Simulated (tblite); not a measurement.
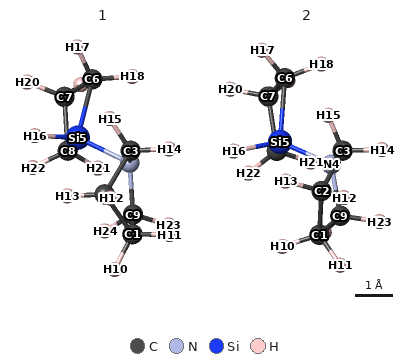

Two geometries of C₇H₁₅NSi, drawn at one scale. One is the start of a relaxation, the other its converged end. A ball-and-stick model, seen from a free direction.

Theory: GFN2-xTB geometry optimisation, gas phase (tblite 0.8.0). 

Question: Which geometry has the lower energy?

Answer: Structure 2 is the relaxed one. Over 161 geometry steps the energy falls by 15.9 kcal/mol. The largest move after the best rigid fit is that of an H atom, 1.26 Å. Largest moves by element: H 1.26 Å, C 0.47 Å, Si 0.13 Å, N 0.08 Å. Some distances before and after: N–Si 1.765 → 1.719 Å, C–Si 1.856 → 1.900 Å, C–H 1.121 → 1.088 Å, C–C 1.509 → 1.539 Å. Bond angles that change, for instance: C–N–Si 109.4° → 119.2°, H–C–H 115.6° → 108.3°, C–C–H 106.1° → 112.3°. Groups turn about C–C by about 55°, C–C by about 50°, C–N by about 30°.

Timing: the GFN2-xTB geometry optimisation behind this (24 atoms in its input) took 5.9 s of wall time on one thread of Intel Xeon at 2.5 GHz, with a peak memory of 0.18 GiB. The host was shared with other jobs, which can slow a run.
